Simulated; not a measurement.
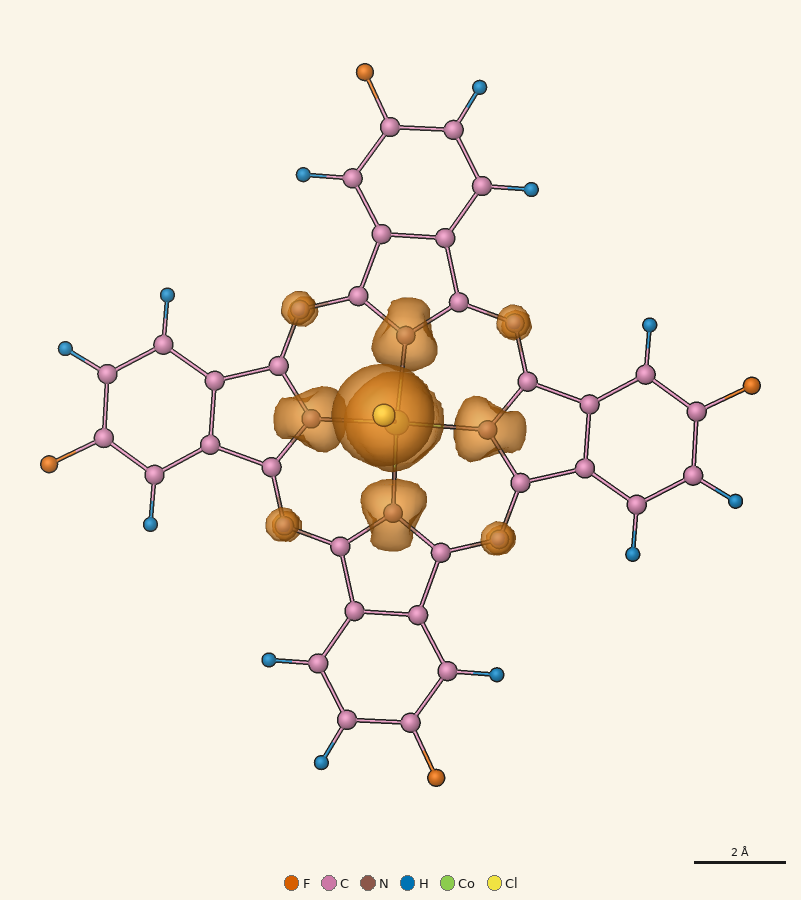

Figure 1: C32H12ClCoF4N8 (CoCl tetrafluorophthalocyanine) (quintet). Isosurfaces of the spin density at +0.015 (orange) and −0.015 e/Å³ (purple), seen across its widest extent.

Geometry: PBE-D4/def2-SVP.

Theory: UKS PBE0-D4/def2-SVP.

C32H12ClCoF4N8 (quintet), 58 atoms.

### Where is the unpaired spin?

The unpaired spin (4 electrons) lies mostly on Co57 (about 2.9), Cl58 (about 0.4), N15 (about 0.1), N11 (about 0.1), N23 (about 0.1) and N19 (about 0.1), in electrons by Hirshfeld's partition. Only one sign reaches the isovalue.

The PBE0-D4/def2-SVP single point behind this (58 atoms in its input) took 41 s of wall time on one NVIDIA H100 GPU, with 4 threads of AMD EPYC 7R13. The host and GPU were shared with other jobs. The program was a development build.
